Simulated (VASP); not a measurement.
# GaAs(110): electron bands

GaAs(110) as a slab 17 Å thick, a = 4.010 Å and b = 5.670 Å in the plane. These bands were calculated in VASP with the r²SCAN functional (a plane-wave cutoff of 320 eV and 6 × 4 × 1 k-points). Dots are the computed points. Zero is the top of the valence band.

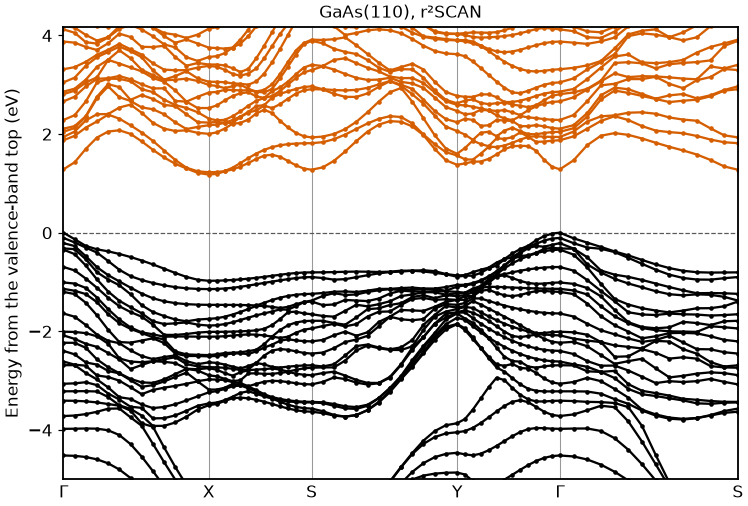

Along this path the valence-band top lies at Γ and the conduction-band bottom at X. That makes an indirect gap of 1.18 eV. Vertical transitions start at 1.28 eV, at Γ. Its gap isn't that of the bulk: the slab is thin and has surfaces. Spin–orbit coupling isn't included.

| point | highest filled (eV) | lowest empty (eV) | difference (eV) |
| --- | --- | --- | --- |
| Γ | 0.00 | 1.28 | 1.28 |
| X | −0.98 | 1.18 | 2.15 |
| S | −0.80 | 1.28 | 2.08 |
| Y | −0.87 | 1.38 | 2.24 |

Run time: 9.4 min on 4 MPI ranks of Intel Xeon Platinum 8259CL at 2.50GHz (Skylake/Cascade Lake), shared host (VASP, SCF and bands, r2SCAN, GaAs, 18 atoms, k-mesh 6×4×1, cutoff 320 eV).
